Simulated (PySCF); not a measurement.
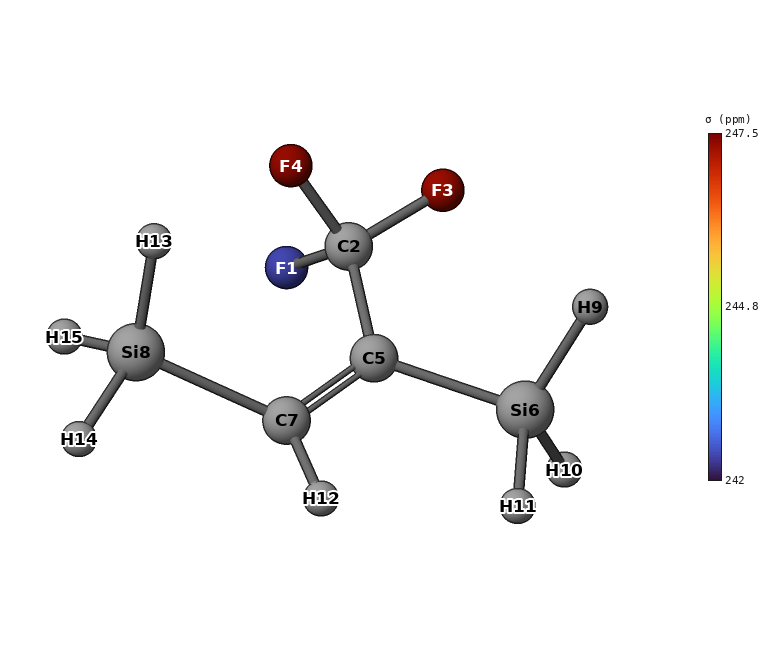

Atoms are coloured by their isotropic NMR shieldings (F only, the others grey). Geometry: a frame of a GFN2-xTB molecular-dynamics simulation, not a minimum. Properties computed with GIAO PBE0/pcSseg-1 NMR shielding, non-relativistic, gas phase (PySCF 2.14.0).

Give the isotropic NMR shieldings of the F atoms atom by atom.

| atom | σ (ppm) |
| --- | --- |
| F1 | 242.4 |
| F3 | 247.3 |
| F4 | 247.3 |

The PBE0/pcSseg-1 NMR shielding run behind this (15 atoms in its input) took 71 s of wall time on one thread (processor not recorded).
